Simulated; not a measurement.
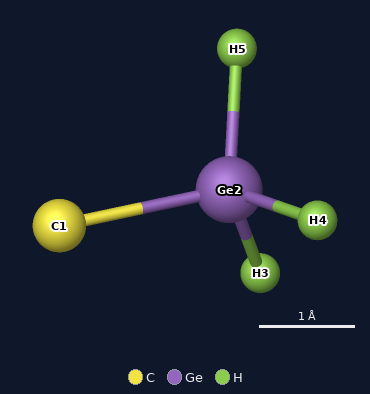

Figure 1. The structure as given in the input (ball-and-stick view, seen at a tilt; atoms are numbered from 1 in the order of the input). Sticks mark near contacts. Bond lengths as drawn: C–Ge 1.90 Å and Ge–H 1.53 Å.

CH3Ge: geometry relaxation

The run: geometry relaxation of CH3Ge, multiplicity 2. Method and program: B3LYP/def2-SVP, UKS.

Figures and captions count atoms from 1; the log counts them from 0 in places.

Input file
```yaml
crystal:
  periodic: [false, false, false]
  atoms:
    - {symbol: C, position_ang: [0.554800, -1.039400, 0.581600]}
    - {symbol: Ge, position_ang: [-0.244200, 0.461100, -0.277700]}
    - {symbol: H, position_ang: [-1.482100, -0.028100, -1.035900]}
    - {symbol: H, position_ang: [0.783700, 1.059700, -1.242900]}
    - {symbol: H, position_ang: [-0.633000, 1.476400, 0.801400]}
basis:
  gaussian:
    orbitals: def2-SVP
magnetization:
  spin_polarized: true
  initial_magnetization: 1
hamiltonian:
  xc: {name: B3LYP}
relax: {}
```

Machine: 1 thread of Intel Xeon (Granite Rapids), 32 GiB of memory available, shared host.

Launch command:
```bash
dft run job.yaml --threads 1 --pin off --max-ram 3480MiB --events-out events.jsonl --progress --plain --runs-dir runs
```

The program's output
```
The last accepted step is kept in runs//last_step.txt (removed where the run ends without a failure and the disk answers)
Functional definition: B3LYP
  name "B3LYP"
  parameter a0 = 0.2
  parameter ax = 0.72
  parameter ac = 0.81
  exchange = (1 - a0 - ax)*slater_x + ax*b88_x + a0*exact_x
  correlation = (1 - ac)*vwn_rpa_c + ac*lyp_c
675 factors; integrals over basis functions are off by at most 2.1e-4 eV
mean field evaluation 1: about -57590.4234 eV, gradient 1.3e1 eV
mean field evaluation 2: about -57590.4908 eV, gradient 1.3e1 eV
mean field evaluation 4: about -57591.1039 eV, gradient 3.3e-1 eV
mean field evaluation 8: about -57591.1100 eV, gradient 3.0e-2 eV
mean field evaluation 16: about -57591.1725 eV, gradient 1.1e0 eV
mean field evaluation 32: about -57591.1868 eV, gradient 3.6e-6 eV
mean field evaluation 64: about -57591.1822 eV, gradient 4.5e-2 eV
mean field evaluation 96: about -57590.5140 eV, gradient 6.3e0 eV
mean field evaluation 128: about -57590.6064 eV, gradient 5.9e0 eV
mean field -57591.18684530 eV, -2116.4370798563 hartree, gradient 5.6e-8 eV, S^2 1.147470; 12 other end points of the search recorded, 0 dependent functions left out
the calculation of the forces begins
reference -57591.18704538 eV, -2116.4370872091 hartree; 21, 20 occupied and 40, 41 virtual orbitals, 675 factors
relax step   1: F+E_penalty+E_count = -57591.18684530 eV  Δ(F+E_penalty+E_count) = +0.000e0 eV  max|allowed force component| = 1.104e0 eV/Å  Δτ_max = 0.0000 Å  (617 SCF iters, accepted)
these checks for a lower state are left out or cut short: starts, cluster_reference, orbital_swaps, neighbouring_geometries, increment
675 factors; integrals over basis functions are off by at most 2.2e-4 eV
mean field evaluation 160: about -57591.2499 eV, gradient 5.8e-3 eV
mean field -57591.25706942 eV, -2116.4396605450 hartree, gradient 2.0e-6 eV, S^2 1.097357; 1 other end points of the search recorded, 0 dependent functions left out
the calculation of the forces begins
reference -57591.25727003 eV, -2116.4396679174 hartree; 21, 20 occupied and 40, 41 virtual orbitals, 675 factors
relax step   2: F+E_penalty+E_count = -57591.25706942 eV  Δ(F+E_penalty+E_count) = -7.022e-2 eV  max|allowed force component| = 4.267e-1 eV/Å  Δτ_max = 0.0870 Å  (164 SCF iters, accepted)
these checks for a lower state are left out or cut short: starts, cluster_reference, orbital_swaps, neighbouring_geometries, increment
675 factors; integrals over basis functions are off by at most 2.3e-4 eV
mean field -57591.26924952 eV, -2116.4401081556 hartree, gradient 6.7e-8 eV, S^2 1.073338; 1 other end points of the search recorded, 0 dependent functions left out
the calculation of the forces begins
reference -57591.26945051 eV, -2116.4401155419 hartree; 21, 20 occupied and 40, 41 virtual orbitals, 675 factors
relax step   3: F+E_penalty+E_count = -57591.26924952 eV  Δ(F+E_penalty+E_count) = -1.218e-2 eV  max|allowed force component| = 7.152e-2 eV/Å  Δτ_max = 0.0294 Å  (168 SCF iters, accepted)
these checks for a lower state are left out or cut short: starts, cluster_reference, orbital_swaps, neighbouring_geometries, increment
675 factors; integrals over basis functions are off by at most 2.3e-4 eV
mean field evaluation 192: about -57591.2581 eV, gradient 1.9e-1 eV
mean field -57591.26951765 eV, -2116.4401180089 hartree, gradient 8.4e-6 eV, S^2 1.071114; 1 other end points of the search recorded, 0 dependent functions left out
the calculation of the forces begins
reference -57591.26971861 eV, -2116.4401253944 hartree; 21, 20 occupied and 40, 41 virtual orbitals, 675 factors
relax step   4: F+E_penalty+E_count = -57591.26951765 eV  Δ(F+E_penalty+E_count) = -2.681e-4 eV  max|allowed force component| = 3.506e-3 eV/Å  Δτ_max = 0.0041 Å  (114 SCF iters, accepted)
675 factors; integrals over basis functions are off by at most 2.3e-4 eV
mean field evaluation 224: about -57591.2548 eV, gradient 1.1e0 eV
```

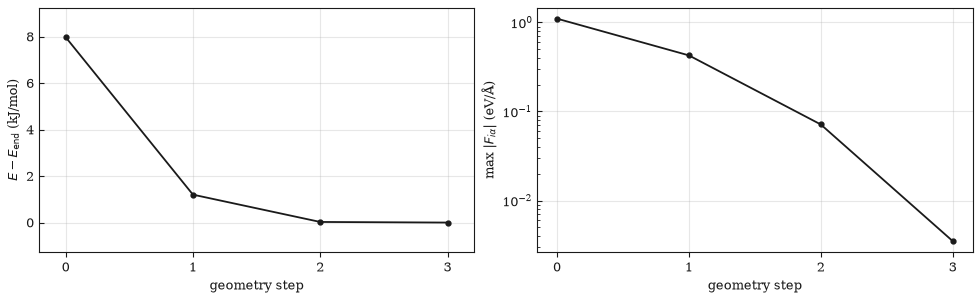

Figure 2. Progress of the relaxation, step by step (the first geometry is step 0 here and step 1 in the log).

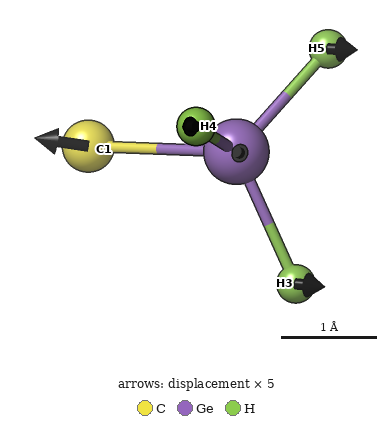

Figure 3. The starting structure with the displacements as black arrows, magnified 5 times (ball-and-stick view, seen at a tilt). The two geometries are laid on each other by the best rigid fit. The largest move after the best rigid fit is that of C1, 0.12 Å. By element the largest moves are C 0.12 Å, H 0.07 Å, Ge 0.04 Å. Distances before and after: C1–Ge2 1.905 → 1.991 Å, Ge2–H4 1.532 → 1.549 Å, Ge2–H3 1.532 → 1.545 Å. Among the angles that change: C1–Ge2–H4 108.1° → 103.0°, C1–Ge2–H3 108.1° → 112.5°. The energy falls by 7.98 kJ/mol in 3 geometry steps. The largest force component goes from 1.1 to 0.0035 eV/Å. (Atoms are counted from 1 in the order of the input.)

```
mean field -57591.26951765 eV, -2116.4401180089 hartree, gradient 8.4e-6 eV, S^2 1.071114; 7 other end points of the search recorded, 0 dependent functions left out
the calculation of the forces begins
reference -57591.26971861 eV, -2116.4401253944 hartree; 21, 20 occupied and 40, 41 virtual orbitals, 675 factors
Total energy: -57591.26971861 eV, -2116.4401253944 hartree
Atom 0 at     0.656404    -1.096771     0.581666 Å, force    -0.001761     0.002151    -0.000931 eV/Å
Atom 1 at    -0.276572     0.450352    -0.253970 Å, force    -0.001141     0.000374     0.000183 eV/Å
Atom 2 at    -1.521970     0.022867    -1.062193 Å, force     0.002149    -0.002168    -0.001961 eV/Å
Atom 3 at     0.792733     1.023333    -1.217323 Å, force    -0.002753    -0.000569     0.001748 eV/Å
Atom 4 at    -0.671395     1.529920     0.778320 Å, force     0.003506     0.000213     0.000961 eV/Å
Dipole moment:    -0.158427     0.251889    -0.133028 e Å
```

Trajectory as extended XYZ (Å, eV, eV/Å), 4 frames, from step=1 to step=4
```
5
Properties=species:S:1:pos:R:3:forces:R:3 step=1 energy=-57591.18684
C     0.5548   -1.0394    0.5816    0.7184  -1.1037   0.5715
Ge   -0.2442    0.4611   -0.2777   -0.5192   0.6656  -0.3056
H    -1.4821   -0.0281   -1.0359   -0.2310   0.0757  -0.1858
H     0.7837    1.0597   -1.2429    0.1500   0.0857  -0.1395
H    -0.6330    1.4764    0.8014   -0.1181   0.2767   0.0594
5
Properties=species:S:1:pos:R:3:forces:R:3 step=2 energy=-57591.25707
C     0.6256   -1.0894    0.5898    0.2638  -0.3807   0.1899
Ge   -0.2524    0.4383   -0.2552   -0.4019   0.4267  -0.1638
H    -1.5088    0.0187   -1.0537    0.0131  -0.0240  -0.0096
H     0.7785    1.0460   -1.2293    0.1004  -0.0181  -0.0316
H    -0.6637    1.5161    0.7749    0.0246  -0.0039   0.0151
5
Properties=species:S:1:pos:R:3:forces:R:3 step=3 energy=-57591.26925
C     0.6533   -1.0966    0.5829    0.0249  -0.0343   0.0167
Ge   -0.2747    0.4483   -0.2531   -0.0602   0.0715  -0.0308
H    -1.5214    0.0204   -1.0646    0.0334   0.0113   0.0277
H     0.7908    1.0265   -1.2190   -0.0057  -0.0143   0.0144
H    -0.6688    1.5311    0.7803    0.0077  -0.0343  -0.0279
5
Properties=species:S:1:pos:R:3:forces:R:3 step=4 energy=-57591.26952
C     0.6564   -1.0968    0.5817   -0.0018   0.0022  -0.0009
Ge   -0.2766    0.4504   -0.2540   -0.0011   0.0004   0.0002
H    -1.5220    0.0229   -1.0622    0.0021  -0.0022  -0.0020
H     0.7927    1.0233   -1.2173   -0.0028  -0.0006   0.0017
H    -0.6714    1.5299    0.7783    0.0035   0.0002   0.0010
```

Summary

| quantity | value |
| --- | --- |
| outcome | converged |
| total energy | −2116.440125 hartree |
| basis functions | 61 |
| largest force | 0.004 eV/Å |
| ⟨S²⟩ | 1.071 |
| SCF solution under orbital rotations | stable |
| dipole moment | 1.57 D |
| wall time | 35 s |
| peak memory | 0.18 GiB |

Notes

⟨S²⟩ is 1.07 against 0.75 for a pure state: the solution is spin-contaminated.
